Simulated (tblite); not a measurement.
**Geometry relaxation of C₅H₉FGeO (part 2 of 4)**

The same run, continued: C₅H₉FGeO, SMILES [F][GeH2][O]C1=CCCC1; GFN2-xTB geometry optimisation, gas phase (tblite 0.8.0). It belongs to a series of runs on one base structure; here: C replaced by Ge.

Geometry of the input (Å):
```
F  3.1807  -0.9242  -1.5697
Ge 2.9815  -0.0494  -0.0613
O  1.5129  0.9408  -0.1410
C  0.2470  0.3851  0.0163
C  -0.2645  -0.7208  -0.5047
C  -1.6779  -0.9185  -0.0189
C  -2.0421  0.5642  0.1637
C  -0.7811  0.9979  0.9259
H  2.8716  -1.1011  1.0586
H  4.2577  0.7829  0.2248
H  0.2481  -1.3773  -1.2046
H  -2.3049  -1.4045  -0.7703
H  -1.6924  -1.4025  0.9898
H  -2.9491  0.6535  0.7567
H  -2.1159  1.0623  -0.8389
H  -0.8131  0.4491  1.9031
H  -0.6656  2.0747  1.0089
```

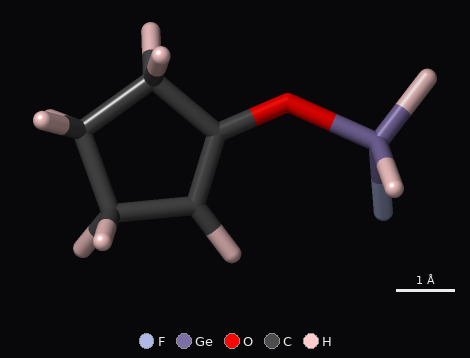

**Figure 1.** The geometry at step 50 of the log (stick view, seen on its broad side).

## Trajectory as extended XYZ, continued
```
17
Properties=species:S:1:pos:R:3:forces:R:3 step=33 energy=-709.66326
F     3.1826   -0.8494   -1.5314   -0.0250   0.0110  -0.0490
Ge    3.0584   -0.1445    0.0596    0.0430  -0.0110   0.0670
O     1.5680    0.7278    0.1732    0.0470  -0.0170   0.0100
C     0.2745    0.2992    0.1384   -0.0180   0.0210   0.0260
C    -0.2220   -0.8057   -0.3962   -0.0260   0.0020   0.0120
C    -1.7057   -0.8941   -0.1992   -0.0010  -0.0150  -0.0070
C    -2.0885    0.5070    0.3175   -0.0140  -0.0060  -0.0120
C    -0.7793    1.1420    0.8092   -0.0040  -0.0120  -0.0070
H     3.1524   -1.3585    0.9452   -0.0270   0.0560  -0.0330
H     4.0726    0.9461    0.0907   -0.0280  -0.0130   0.0110
H     0.3510   -1.5641   -0.9035    0.0010  -0.0170   0.0020
H    -2.2234   -1.1451   -1.1263   -0.0120   0.0080   0.0150
H    -1.9453   -1.6742    0.5309    0.0060   0.0350  -0.0060
H    -2.8460    0.4658    1.0989    0.0340  -0.0210   0.0030
H    -2.4909    1.1001   -0.5030   -0.0090  -0.0050  -0.0310
H    -0.6689    1.0642    1.8944    0.0010   0.0110   0.0010
H    -0.6964    2.1955    0.5402    0.0320  -0.0260  -0.0030
17
Properties=species:S:1:pos:R:3:forces:R:3 step=35 energy=-709.66423
F     3.1803   -0.8430   -1.5356   -0.0260   0.0210  -0.0040
Ge    3.0643   -0.1480    0.0642   -0.0250   0.0120  -0.0130
O     1.5707    0.7215    0.1875    0.0160  -0.0570   0.0030
C     0.2748    0.2957    0.1440    0.0120   0.0030   0.0140
C    -0.2224   -0.8099   -0.3897    0.0150   0.0210  -0.0020
C    -1.7078   -0.8922   -0.2047    0.0170  -0.0050  -0.0120
C    -2.0906    0.5052    0.3215    0.0010  -0.0080  -0.0150
C    -0.7801    1.1455    0.8030    0.0030   0.0020   0.0080
H     3.1665   -1.3630    0.9414   -0.0240   0.0160  -0.0070
H     4.0706    0.9466    0.0901    0.0010   0.0110   0.0190
H     0.3527   -1.5720   -0.8905   -0.0170  -0.0010   0.0140
H    -2.2214   -1.1289   -1.1373   -0.0030  -0.0150   0.0000
H    -1.9555   -1.6779    0.5151   -0.0070   0.0130   0.0090
H    -2.8370    0.4531    1.1120    0.0150  -0.0050   0.0100
H    -2.5070    1.0986   -0.4918   -0.0080   0.0000  -0.0160
H    -0.6680    1.0857    1.8889   -0.0040  -0.0010   0.0100
H    -0.6971    2.1949    0.5202    0.0320  -0.0090  -0.0170
17
Properties=species:S:1:pos:R:3:forces:R:3 step=37 energy=-709.66482
F     3.1770   -0.8388   -1.5386   -0.0230   0.0260   0.0150
Ge    3.0663   -0.1496    0.0658   -0.0130   0.0090  -0.0500
O     1.5734    0.7141    0.1963   -0.0250  -0.0170   0.0110
C     0.2758    0.2938    0.1489    0.0140  -0.0280   0.0000
C    -0.2219   -0.8110   -0.3858    0.0110  -0.0030  -0.0140
C    -1.7078   -0.8913   -0.2087    0.0000   0.0140  -0.0010
C    -2.0913    0.5037    0.3231    0.0160   0.0120  -0.0040
C    -0.7801    1.1475    0.8000    0.0100   0.0080   0.0080
H     3.1720   -1.3647    0.9384   -0.0160  -0.0120   0.0080
H     4.0672    0.9490    0.0914    0.0100   0.0130   0.0200
H     0.3531   -1.5762   -0.8819   -0.0090   0.0010   0.0100
H    -2.2204   -1.1199   -1.1439    0.0130  -0.0270  -0.0090
H    -1.9618   -1.6789    0.5061   -0.0040  -0.0040   0.0110
H    -2.8302    0.4449    1.1204    0.0060   0.0070  -0.0040
H    -2.5162    1.0972   -0.4863   -0.0030  -0.0020   0.0110
H    -0.6676    1.0988    1.8864   -0.0100  -0.0030   0.0060
H    -0.6945    2.1935    0.5069    0.0210   0.0060  -0.0160
17
Properties=species:S:1:pos:R:3:forces:R:3 step=40 energy=-709.66556
F     3.1692   -0.8277   -1.5411   -0.0130   0.0030  -0.0320
Ge    3.0682   -0.1498    0.0639    0.0110   0.0000   0.0180
O     1.5744    0.7046    0.2078   -0.0090   0.0390   0.0110
C     0.2771    0.2888    0.1545   -0.0130  -0.0120   0.0030
C    -0.2220   -0.8130   -0.3836   -0.0100  -0.0240   0.0030
C    -1.7083   -0.8895   -0.2130   -0.0080  -0.0070   0.0060
C    -2.0906    0.5039    0.3238    0.0020   0.0020   0.0090
C    -0.7784    1.1497    0.7968    0.0040  -0.0020  -0.0130
H     3.1746   -1.3667    0.9359   -0.0020  -0.0030  -0.0090
H     4.0676    0.9516    0.0946   -0.0030  -0.0020   0.0170
H     0.3518   -1.5825   -0.8720    0.0140  -0.0190  -0.0140
H    -2.2179   -1.1160   -1.1507    0.0160  -0.0120  -0.0050
H    -1.9677   -1.6788    0.4984    0.0020  -0.0030   0.0060
H    -2.8215    0.4380    1.1278   -0.0070   0.0170  -0.0070
H    -2.5267    1.0963   -0.4804    0.0110   0.0110   0.0190
H    -0.6685    1.1112    1.8840   -0.0080   0.0030  -0.0060
H    -0.6883    2.1919    0.4917    0.0120   0.0090  -0.0060
17
Properties=species:S:1:pos:R:3:forces:R:3 step=42 energy=-709.66594
F     3.1637   -0.8205   -1.5444   -0.0070   0.0000  -0.0300
Ge    3.0694   -0.1491    0.0634   -0.0160   0.0040   0.0280
O     1.5736    0.7032    0.2137    0.0140   0.0170   0.0000
C     0.2771    0.2850    0.1565   -0.0030   0.0150   0.0040
C    -0.2223   -0.8159   -0.3832    0.0060  -0.0060   0.0210
C    -1.7092   -0.8891   -0.2139    0.0070  -0.0200   0.0020
C    -2.0898    0.5047    0.3238   -0.0130  -0.0150   0.0020
C    -0.7772    1.1504    0.7947   -0.0060  -0.0080  -0.0100
H     3.1748   -1.3670    0.9345    0.0030  -0.0050  -0.0160
H     4.0699    0.9512    0.0980   -0.0050  -0.0010   0.0140
H     0.3515   -1.5871   -0.8696    0.0060  -0.0110  -0.0100
H    -2.2157   -1.1169   -1.1530    0.0040   0.0010   0.0020
H    -1.9698   -1.6783    0.4974   -0.0020   0.0000   0.0020
H    -2.8182    0.4373    1.1293   -0.0150   0.0140   0.0080
H    -2.5305    1.0972   -0.4771    0.0150   0.0180  -0.0010
H    -0.6702    1.1150    1.8826    0.0020   0.0080  -0.0140
H    -0.6841    2.1919    0.4859    0.0090  -0.0120  -0.0010
17
Properties=species:S:1:pos:R:3:forces:R:3 step=44 energy=-709.66623
F     3.1590   -0.8163   -1.5490   -0.0050   0.0150   0.0080
Ge    3.0690   -0.1486    0.0638   -0.0200   0.0010  -0.0070
O     1.5734    0.7037    0.2178    0.0060  -0.0050  -0.0060
C     0.2774    0.2827    0.1584    0.0100   0.0160  -0.0030
C    -0.2215   -0.8188   -0.3813    0.0160   0.0050   0.0200
C    -1.7091   -0.8899   -0.2144    0.0100  -0.0080   0.0040
C    -2.0896    0.5042    0.3241   -0.0120  -0.0060  -0.0070
C    -0.7767    1.1505    0.7928   -0.0080  -0.0060   0.0040
H     3.1747   -1.3677    0.9322    0.0040  -0.0140  -0.0150
H     4.0693    0.9518    0.1025   -0.0030  -0.0020   0.0090
H     0.3522   -1.5906   -0.8686   -0.0060   0.0080   0.0060
H    -2.2136   -1.1173   -1.1549    0.0020   0.0040   0.0090
H    -1.9716   -1.6782    0.4970   -0.0050  -0.0050  -0.0010
H    -2.8169    0.4376    1.1309   -0.0080   0.0070   0.0040
H    -2.5315    1.0987   -0.4746    0.0100   0.0070  -0.0130
H    -0.6716    1.1187    1.8808    0.0100   0.0080  -0.0100
H    -0.6799    2.1913    0.4811   -0.0020  -0.0240  -0.0020
17
Properties=species:S:1:pos:R:3:forces:R:3 step=46 energy=-709.66643
F     3.1558   -0.8131   -1.5516   -0.0040   0.0210   0.0200
Ge    3.0678   -0.1486    0.0638    0.0050  -0.0060  -0.0160
O     1.5739    0.7035    0.2207   -0.0090  -0.0010  -0.0050
C     0.2781    0.2821    0.1599    0.0020  -0.0010  -0.0030
C    -0.2201   -0.8203   -0.3784    0.0000   0.0000   0.0040
C    -1.7084   -0.8906   -0.2148   -0.0010   0.0060   0.0110
C    -2.0902    0.5033    0.3245    0.0030   0.0100  -0.0060
C    -0.7767    1.1503    0.7914    0.0000   0.0010   0.0100
H     3.1753   -1.3699    0.9294    0.0030  -0.0120  -0.0170
H     4.0674    0.9529    0.1057   -0.0050  -0.0090   0.0060
H     0.3526   -1.5923   -0.8666   -0.0030   0.0100   0.0120
H    -2.2118   -1.1162   -1.1564    0.0100   0.0030   0.0120
H    -1.9735   -1.6790    0.4954   -0.0030  -0.0080  -0.0020
H    -2.8165    0.4375    1.1331    0.0040   0.0010  -0.0150
H    -2.5317    1.0999   -0.4732    0.0040  -0.0100  -0.0090
H    -0.6716    1.1230    1.8791    0.0090   0.0030   0.0040
H    -0.6774    2.1895    0.4764   -0.0140  -0.0090  -0.0070
17
Properties=species:S:1:pos:R:3:forces:R:3 step=48 energy=-709.66664
F     3.1516   -0.8059   -1.5527    0.0000   0.0090  -0.0050
Ge    3.0674   -0.1491    0.0636    0.0140  -0.0040   0.0110
O     1.5741    0.7023    0.2249   -0.0060   0.0050  -0.0050
C     0.2789    0.2811    0.1618   -0.0120  -0.0080   0.0090
C    -0.2192   -0.8220   -0.3745   -0.0200  -0.0040  -0.0060
C    -1.7081   -0.8906   -0.2149   -0.0090   0.0030   0.0100
C    -2.0908    0.5030    0.3249    0.0140   0.0080   0.0040
C    -0.7769    1.1504    0.7898    0.0090   0.0100   0.0040
H     3.1776   -1.3739    0.9248    0.0010  -0.0050  -0.0210
H     4.0665    0.9528    0.1090   -0.0040  -0.0100   0.0060
H     0.3525   -1.5946   -0.8621    0.0080  -0.0010   0.0090
H    -2.2090   -1.1142   -1.1583    0.0110   0.0030   0.0070
H    -1.9767   -1.6808    0.4923    0.0000   0.0010   0.0000
H    -2.8149    0.4366    1.1356    0.0050   0.0000  -0.0240
H    -2.5337    1.1006   -0.4717    0.0040  -0.0220  -0.0010
H    -0.6704    1.1295    1.8773    0.0030  -0.0010   0.0110
H    -0.6759    2.1869    0.4688   -0.0180   0.0170  -0.0070
17
Properties=species:S:1:pos:R:3:forces:R:3 step=50 energy=-709.66694
F     3.1447   -0.7930   -1.5556    0.0070  -0.0040  -0.0320
Ge    3.0677   -0.1499    0.0639   -0.0060   0.0040   0.0270
O     1.5740    0.7006    0.2315    0.0070  -0.0080  -0.0040
C     0.2793    0.2786    0.1652   -0.0110   0.0010   0.0180
C    -0.2188   -0.8254   -0.3690   -0.0150   0.0030  -0.0040
C    -1.7083   -0.8907   -0.2143   -0.0030  -0.0090  -0.0020
C    -2.0906    0.5032    0.3254    0.0120  -0.0080   0.0100
C    -0.7765    1.1516    0.7874    0.0090   0.0160  -0.0030
H     3.1819   -1.3802    0.9158   -0.0020  -0.0100  -0.0170
H     4.0661    0.9509    0.1154    0.0070   0.0030   0.0060
H     0.3529   -1.5991   -0.8543    0.0110  -0.0090   0.0080
H    -2.2038   -1.1110   -1.1610   -0.0010   0.0020  -0.0030
H    -1.9822   -1.6837    0.4881    0.0020   0.0160   0.0040
H    -2.8121    0.4354    1.1378   -0.0060   0.0010  -0.0110
H    -2.5373    1.1004   -0.4695    0.0100  -0.0270  -0.0010
H    -0.6689    1.1395    1.8752   -0.0060   0.0010   0.0000
H    -0.6751    2.1848    0.4564   -0.0130   0.0290   0.0050
17
Properties=species:S:1:pos:R:3:forces:R:3 step=53 energy=-709.66748
F     3.1337   -0.7727   -1.5651    0.0160   0.0040  -0.0090
Ge    3.0672   -0.1514    0.0656   -0.0020  -0.0050  -0.0220
O     1.5742    0.6960    0.2419    0.0020  -0.0140   0.0150
C     0.2794    0.2744    0.1737    0.0070   0.0140  -0.0080
C    -0.2183   -0.8310   -0.3583    0.0200   0.0060   0.0050
C    -1.7084   -0.8916   -0.2136    0.0090  -0.0030  -0.0110
C    -2.0889    0.5019    0.3279   -0.0130  -0.0090  -0.0040
C    -0.7754    1.1565    0.7833   -0.0160   0.0020  -0.0040
H     3.1905   -1.3936    0.8965   -0.0090  -0.0220  -0.0030
H     4.0644    0.9489    0.1296    0.0150   0.0110   0.0020
H     0.3556   -1.6067   -0.8386    0.0010  -0.0030   0.0170
H    -2.1945   -1.1036   -1.1667   -0.0170  -0.0050  -0.0100
H    -1.9928   -1.6875    0.4805    0.0040   0.0100   0.0150
H    -2.8085    0.4327    1.1410   -0.0090   0.0000   0.0200
H    -2.5417    1.0954   -0.4655    0.0070  -0.0050  -0.0130
H    -0.6674    1.1595    1.8713   -0.0150   0.0120  -0.0130
H    -0.6760    2.1848    0.4350    0.0000   0.0090   0.0230
17
Properties=species:S:1:pos:R:3:forces:R:3 step=55 energy=-709.66788
F     3.1290   -0.7597   -1.5726    0.0200   0.0110   0.0080
Ge    3.0669   -0.1528    0.0654    0.0300  -0.0150  -0.0380
O     1.5748    0.6918    0.2491   -0.0040   0.0080   0.0280
C     0.2794    0.2733    0.1788    0.0090   0.0040  -0.0260
C    -0.2173   -0.8334   -0.3514    0.0150  -0.0010   0.0020
C    -1.7078   -0.8926   -0.2141    0.0020   0.0140   0.0020
C    -2.0886    0.5002    0.3293   -0.0170   0.0080  -0.0160
C    -0.7758    1.1600    0.7803   -0.0200  -0.0110  -0.0050
H     3.1942   -1.4042    0.8836   -0.0120  -0.0100  -0.0080
H     4.0650    0.9485    0.1385   -0.0030  -0.0090   0.0000
H     0.3576   -1.6115   -0.8270    0.0040   0.0010   0.0190
H    -2.1905   -1.1000   -1.1703   -0.0070  -0.0100   0.0010
H    -1.9984   -1.6879    0.4773    0.0070  -0.0100   0.0150
H    -2.8073    0.4312    1.1436    0.0030  -0.0030   0.0130
H    -2.5430    1.0905   -0.4649   -0.0100   0.0150  -0.0160
H    -0.6680    1.1725    1.8677   -0.0170   0.0070   0.0060
H    -0.6773    2.1862    0.4250    0.0000   0.0000   0.0140
17
Properties=species:S:1:pos:R:3:forces:R:3 step=57 energy=-709.66867
F     3.1201   -0.7289   -1.5863    0.0280   0.0050  -0.0050
Ge    3.0674   -0.1548    0.0625    0.0360  -0.0120  -0.0120
O     1.5756    0.6871    0.2630    0.0080   0.0300   0.0280
C     0.2798    0.2727    0.1842    0.0100  -0.0130  -0.0110
C    -0.2147   -0.8378   -0.3404   -0.0080   0.0010  -0.0010
C    -1.7061   -0.8948   -0.2119   -0.0100   0.0230   0.0180
C    -2.0888    0.4991    0.3272   -0.0040   0.0240  -0.0190
C    -0.7777    1.1639    0.7756    0.0020  -0.0150  -0.0090
H     3.1924   -1.4234    0.8577   -0.0090   0.0130  -0.0210
H     4.0702    0.9440    0.1558   -0.0310  -0.0360  -0.0030
H     0.3603   -1.6208   -0.8077    0.0140   0.0060   0.0190
H    -2.1847   -1.1021   -1.1709    0.0040  -0.0160   0.0200
H    -2.0032   -1.6859    0.4813    0.0120  -0.0290   0.0030
H    -2.8069    0.4341    1.1428    0.0050  -0.0060  -0.0130
H    -2.5406    1.0838   -0.4719   -0.0360   0.0350  -0.0100
H    -0.6714    1.1881    1.8623   -0.0190  -0.0150   0.0320
H    -0.6786    2.1879    0.4152   -0.0020   0.0060  -0.0150
17
Properties=species:S:1:pos:R:3:forces:R:3 step=59 energy=-709.67006
F     3.1068   -0.6739   -1.6086    0.0430  -0.0100  -0.0440
Ge    3.0664   -0.1564    0.0554   -0.0180   0.0010   0.0280
O     1.5763    0.6884    0.2788    0.0260   0.0210   0.0070
C     0.2812    0.2739    0.1872    0.0160  -0.0200   0.0470
C    -0.2103   -0.8432   -0.3269   -0.0160   0.0220   0.0080
C    -1.7024   -0.8998   -0.2000   -0.0090   0.0130   0.0150
C    -2.0878    0.5018    0.3159    0.0130   0.0160  -0.0120
C    -0.7801    1.1660    0.7722    0.0270   0.0000  -0.0110
H     3.1730   -1.4511    0.8107    0.0030   0.0190  -0.0240
H     4.0795    0.9293    0.1869   -0.0380  -0.0380  -0.0070
H     0.3644   -1.6320   -0.7849    0.0200   0.0170   0.0190
H    -2.1774   -1.1222   -1.1574   -0.0080  -0.0240   0.0300
H    -1.9996   -1.6797    0.5067    0.0170  -0.0210  -0.0180
H    -2.8134    0.4509    1.1259   -0.0160  -0.0050  -0.0410
H    -2.5238    1.0770   -0.4990   -0.0490   0.0330   0.0130
H    -0.6800    1.1923    1.8598   -0.0180  -0.0390   0.0290
H    -0.6799    2.1908    0.4159    0.0050   0.0160  -0.0400
17
Properties=species:S:1:pos:R:3:forces:R:3 step=61 energy=-709.67204
F     3.0962   -0.6055   -1.6395    0.0570  -0.0080  -0.0420
Ge    3.0601   -0.1575    0.0447   -0.0650  -0.0050   0.0080
O     1.5778    0.6983    0.2880    0.0160  -0.0080  -0.0110
C     0.2848    0.2783    0.1899    0.0010   0.0080   0.0890
C    -0.2039   -0.8458   -0.3124    0.0000   0.0280   0.0240
C    -1.6957   -0.9072   -0.1765    0.0050  -0.0090  -0.0110
C    -2.0838    0.5085    0.2951    0.0010  -0.0100  -0.0030
C    -0.7816    1.1665    0.7733    0.0050   0.0220   0.0100
H     3.1336   -1.4829    0.7439    0.0160  -0.0020  -0.0080
H     4.0867    0.9040    0.2298   -0.0120  -0.0130  -0.0120
H     0.3717   -1.6385   -0.7634    0.0200   0.0250   0.0180
H    -2.1716   -1.1627   -1.1247   -0.0300  -0.0240   0.0270
H    -1.9835   -1.6688    0.5557    0.0220   0.0220  -0.0340
H    -2.8319    0.4834    1.0861   -0.0230   0.0010  -0.0600
H    -2.4887    1.0692   -0.5477   -0.0290   0.0060   0.0540
H    -0.6944    1.1755    1.8638   -0.0160  -0.0300  -0.0190
H    -0.6830    2.1971    0.4324    0.0310  -0.0020  -0.0300
17
Properties=species:S:1:pos:R:3:forces:R:3 step=64 energy=-709.67541
F     3.0953   -0.5163   -1.6890    0.0410   0.0210   0.0790
Ge    3.0500   -0.1659    0.0272    0.0040  -0.0330  -0.0750
O     1.5838    0.7017    0.3122   -0.0480  -0.0280   0.0050
C     0.2906    0.2825    0.2127   -0.0520   0.0280  -0.0050
C    -0.1942   -0.8470   -0.2816    0.0120  -0.0150   0.0020
C    -1.6866   -0.9130   -0.1535    0.0160  -0.0220  -0.0220
C    -2.0801    0.5136    0.2735   -0.0080  -0.0040   0.0050
C    -0.7857    1.1755    0.7702   -0.0360   0.0110   0.0340
H     3.1018   -1.5323    0.6472    0.0110   0.0130  -0.0160
H     4.0874    0.8692    0.2868    0.0010  -0.0170  -0.0280
H     0.3888   -1.6457   -0.7132    0.0140   0.0250   0.0100
H    -2.1654   -1.2010   -1.0902    0.0090  -0.0100  -0.0190
H    -1.9714   -1.6570    0.5967    0.0120   0.0280   0.0230
H    -2.8529    0.5106    1.0398   -0.0130   0.0020  -0.0070
H    -2.4637    1.0550   -0.5914    0.0090   0.0170   0.0250
H    -0.7182    1.1750    1.8624   -0.0220   0.0370  -0.0230
H    -0.6865    2.2071    0.4286    0.0500  -0.0530   0.0120
17
Properties=species:S:1:pos:R:3:forces:R:3 step=66 energy=-709.67661
F     3.1080   -0.5240   -1.6868    0.0210   0.0120   0.0260
Ge    3.0500   -0.1686    0.0233    0.0110  -0.0020  -0.0010
O     1.5834    0.7003    0.3125   -0.0380  -0.0150   0.0010
C     0.2887    0.2854    0.2147   -0.0300  -0.0140  -0.0270
C    -0.1943   -0.8436   -0.2822   -0.0120  -0.0210  -0.0130
C    -1.6865   -0.9125   -0.1570   -0.0080  -0.0020   0.0030
C    -2.0823    0.5130    0.2742   -0.0050   0.0080   0.0010
C    -0.7887    1.1766    0.7716   -0.0120  -0.0070   0.0130
H     3.1050   -1.5312    0.6512    0.0070   0.0110  -0.0180
H     4.0869    0.8685    0.2792   -0.0060  -0.0200  -0.0230
H     0.3914   -1.6413   -0.7107    0.0200   0.0100  -0.0050
H    -2.1693   -1.2022   -1.0917    0.0370   0.0060  -0.0150
H    -1.9686   -1.6564    0.5939    0.0030   0.0160   0.0310
H    -2.8553    0.5079    1.0401   -0.0050  -0.0100   0.0070
H    -2.4692    1.0580   -0.5865    0.0140   0.0130  -0.0030
H    -0.7215    1.1748    1.8624   -0.0230   0.0400   0.0190
H    -0.6849    2.2070    0.4305    0.0240  -0.0260   0.0050
```

The GFN2-xTB geometry optimisation behind this (17 atoms in its input) took 1.2 s of wall time on one thread of Arm Neoverse N1, with a peak memory of 0.18 GiB. The host was shared with other jobs, which can slow a run.
